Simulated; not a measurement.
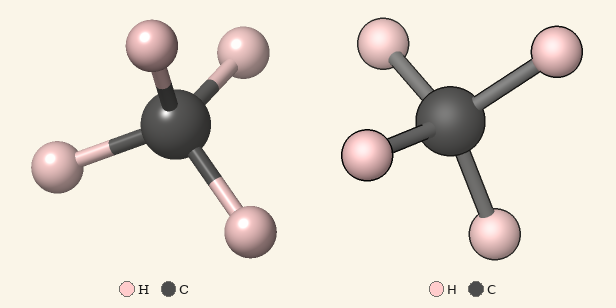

Both panels show the same species.

Description:

Formula CH₄. The point group is Td. Coordination: 1 C tetrahedral.

The parts below concern this one geometry. Atoms keep their numbers from picture to picture. Computed geometry: PBE0-D4/def2-TZVP optimisation.

## Geometry

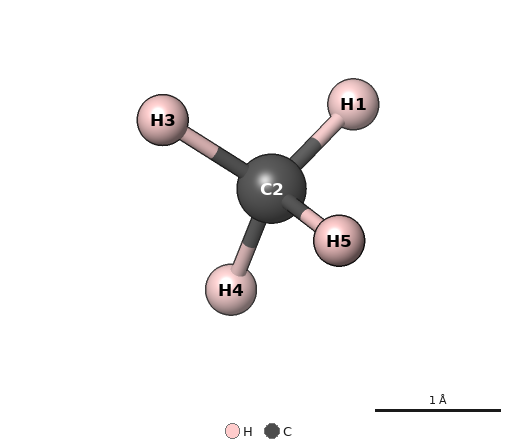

The atoms are numbered.

What are the angles H1–C2–H3?

| angle | degrees |
| --- | --- |
| H1–C2–H3 | 109.5 |

## Charges

The questions are on Mulliken charges. Properties computed with RKS PBE0-D4/def2-TZVP.

Give the Mulliken charges atom by atom.

```json
{"atom": "H1", "value (e)": "0.13"}
{"atom": "C2", "value (e)": "−0.53"}
{"atom": "H3", "value (e)": "0.13"}
{"atom": "H4", "value (e)": "0.13"}
{"atom": "H5", "value (e)": "0.13"}
```

## Electronic properties

Properties computed with RKS PBE0-D4/def2-TZVPP.

Estimate the HOMO energy (Kohn–Sham orbital).

−10.98 eV.

What is the HOMO–LUMO gap?

12.68 eV.

## Vibrations

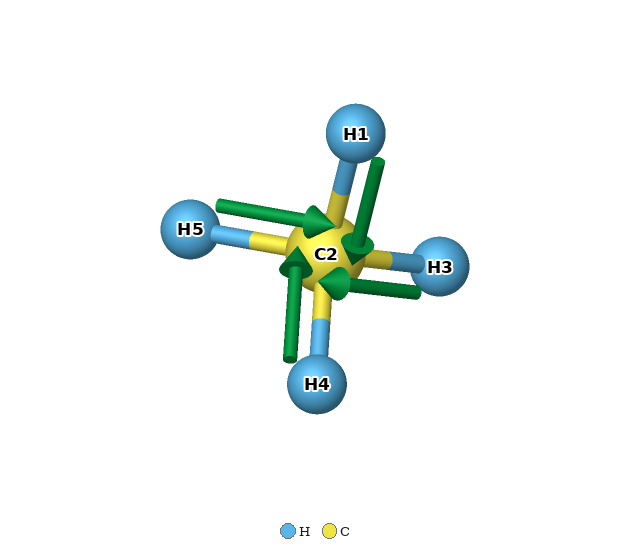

The arrows show one normal mode. Harmonic vibrations computed with RKS PBE0-D4/def2-TZVP at a stationary point of the same level.

What kind of motion is it?

Mostly in-phase stretching of 4 C–H bonds.

At what wavenumber does it lie?

3046 cm⁻¹; it is mode 6 of 9 counted from the lowest.

Mulliken values depend strongly on the basis set and can even reverse the polarity of a bond.

Wall times with 5 atoms in the input: PBE0-D4/def2-TZVPP, 0.25 s; PBE0-D4/def2-TZVP relaxation, 0.75 s; PBE0-D4/def2-TZVP vibrational analysis, 3.8 s. They ran on 4 threads of Arm Neoverse V1. Launch command: `dft run in.yaml --threads 4 --pin off --events-out ev --progress --plain --max-ram 9574MiB`. The times give a sense of scale, and aren't a controlled comparison. The hosts were shared, and the program was a development build.
